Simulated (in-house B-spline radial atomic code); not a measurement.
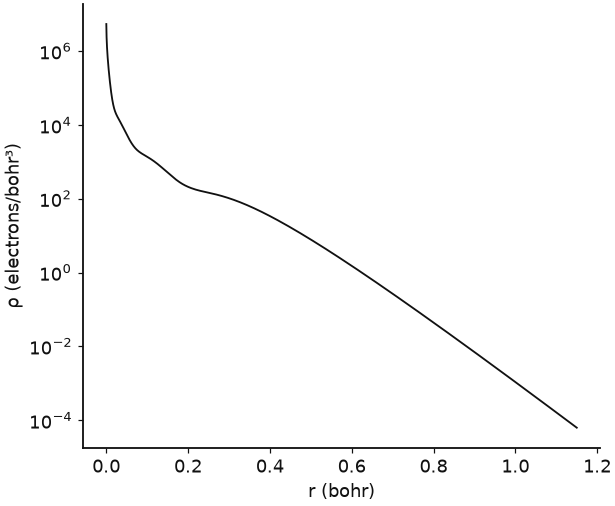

The americium ion Am³⁸⁺ in the configuration [Kr] 4d10 4f11 (open shells shared over both j by 2j + 1). Computed with an in-house B-spline radial code: Dirac-Hartree-Fock, average of configuration, Fermi nucleus, basis-set limit.

```
Z = 95
electrons = 57.0
configuration = [Kr] 4d10 4f11
hamiltonian = dirac
method = hf
spin_polarised = False
nucleus = fermi
rms_radius = 5.9048
mass_number = 243
atomic_mass = 243.061379889
speed_of_light = 137.035999084
```

The plot shows the electron density ρ(r) on a logarithmic scale.

Read the plot.

The density falls from 5.4×10⁶ electrons/bohr³ at the inner end (r = 0.00021 bohr) to 0.001 at r = 1.00 bohr, a common measure of the size of an atom or ion. The steps in the slope mark the shells; the radial density has its minima at 0.017, 0.071 and 0.21 bohr.

A run of the calculation behind this took 0.6 s (wall time) on one thread (processor not recorded).
